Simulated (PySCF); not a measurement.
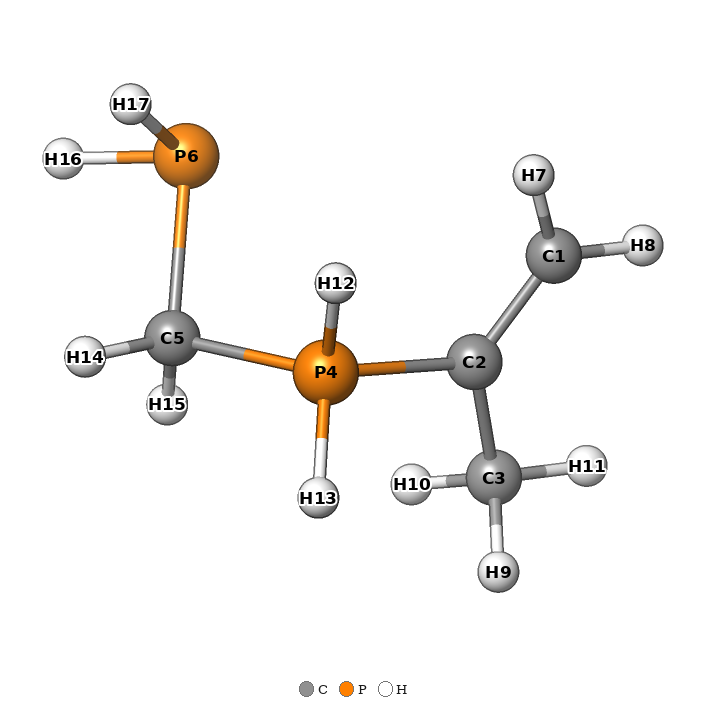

Charge +1, singlet. The computed structure is the end point of a GFN2-xTB optimisation. No frequency run is at hand to confirm it as a minimum. Properties computed with B3LYP/pcJ-1 indirect spin-spin coupling, non-relativistic, gas phase (PySCF 2.14.0). Isotopes: 13C, 1H, 31P.

Give the spin–spin coupling constants of these pairs, with the number of bonds between them: C2/P4, P4/C5, P4/H13, P6/H16, C3/P4, P4/P6, P4/H14, P4/H15, P6/H15, C2/P6, P4/H9, P4/H17, P4/H16, P4/H10.

```json
{"pair": "C2, P4", "bonds apart": "1", "J (Hz)": "63.9"}
{"pair": "P4, C5", "bonds apart": "1", "J (Hz)": "40.1"}
{"pair": "P4, H13", "bonds apart": "1", "J (Hz)": "484.7"}
{"pair": "P6, H16", "bonds apart": "1", "J (Hz)": "216.6"}
{"pair": "C3, P4", "bonds apart": "2", "J (Hz)": "18.9"}
{"pair": "P4, P6", "bonds apart": "2", "J (Hz)": "97.3"}
{"pair": "P4, H14", "bonds apart": "2", "J (Hz)": "−1.4"}
{"pair": "P4, H15", "bonds apart": "2", "J (Hz)": "−11.6"}
{"pair": "P6, H15", "bonds apart": "2", "J (Hz)": "7.1"}
{"pair": "C2, P6", "bonds apart": "3", "J (Hz)": "3.3"}
{"pair": "P4, H9", "bonds apart": "3", "J (Hz)": "8.6"}
{"pair": "P4, H17", "bonds apart": "3", "J (Hz)": "−1.2"}
{"pair": "P4, H16", "bonds apart": "3", "J (Hz)": "56.0"}
{"pair": "P4, H10", "bonds apart": "3", "J (Hz)": "7.1"}
```

The geometry is semi-empirical. Around P such bond lengths and angles can be off by a tenth of an ångström or more and by several degrees, and values that hang on the shape move with them.

Timing: the B3LYP/pcJ-1 indirect spin-spin coupling run behind this (17 atoms in its input) needed 3 min on one thread (processor not recorded).
